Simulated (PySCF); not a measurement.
**C5H10AlBCl2: density, localisation and related maps**

Input file:

```
{"job": {"kind": "nmr", "xc": "PBE0", "basis": "pcSseg-1"}, "charge": 0, "multiplicity": 1}
Cl     1.717570     0.501739     2.223298
B      2.532558    -0.029326     0.661428
Cl     4.199105     0.337289     0.548419
C      1.522976    -0.290174    -0.414968
C      0.362267    -1.284443    -0.205251
C     -0.934174    -0.914676    -0.946277
C     -1.922267    -0.178139    -0.040405
C     -1.399684     1.205954     0.385028
Al     0.570912     1.423802     0.502275
H      1.908023    -0.396298    -1.428650
H      0.703169    -2.265263    -0.547097
H      0.136122    -1.381718     0.862258
H     -1.413602    -1.823877    -1.316547
H     -0.696005    -0.285347    -1.807987
H     -2.878667    -0.076631    -0.562941
H     -2.102405    -0.790542     0.846150
H     -1.969028     1.549322     1.258065
H     -1.652070     1.930982    -0.405437
H      1.305398     2.776596     0.381178
```

Launched as:

```sh
OMP_NUM_THREADS=1 python probes_run.py task.json out
```

Geometry: GFN2-xTB.

The calculation used PBE0/pcSseg-1, SCF density, gas phase, non-relativistic in PySCF 2.14.0.

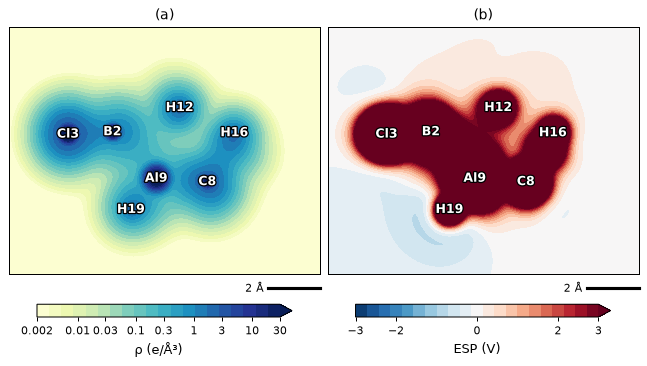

Figure 1. (a) total electron density; (b) electrostatic potential on the plane of atoms B2, Al9 and H19.

**What does the map show?**

- The section cuts through B, Cl, C, Al and H sites.
- B–Cl (1.71 Å): ρ is about 1.4 e/Å³ halfway.
- C–Al (1.99 Å): ρ at the midpoint is about 0.69 e/Å³.
- Al–B (2.45 Å): ρ is about 0.3 e/Å³ halfway, with its minimum of 0.26 e/Å³ about 0.9 Å from Al.
- In this plane, outside the dense part of the molecule, the potential is most negative (−0.7 V) near H19.

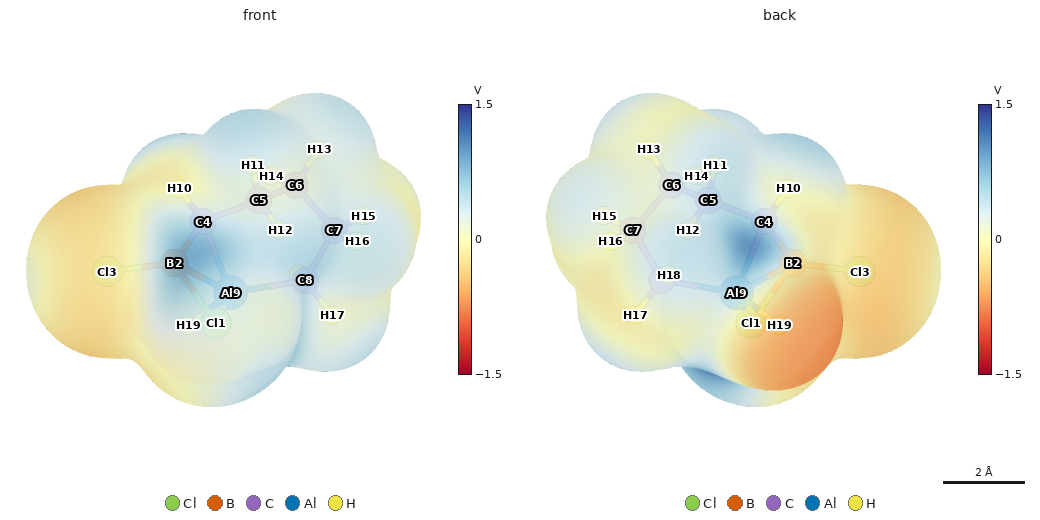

Figure 2. The molecular electrostatic potential painted on the density surface at 0.001 e/bohr³, seen from the front and from behind; the colour scale runs from red (negative) to blue (positive).

**Describe the electrostatic potential map.**

The most negative region (about −0.7 V) lies over H19, the most positive (about +1.0 V) over Al9.

Cost: the PBE0/pcSseg-1 NMR shielding run behind this (19 atoms in its input) took 1.9 min on one thread of Arm Neoverse N1, with a peak memory of 0.99 GiB. The host was shared with other jobs, which can slow a run.
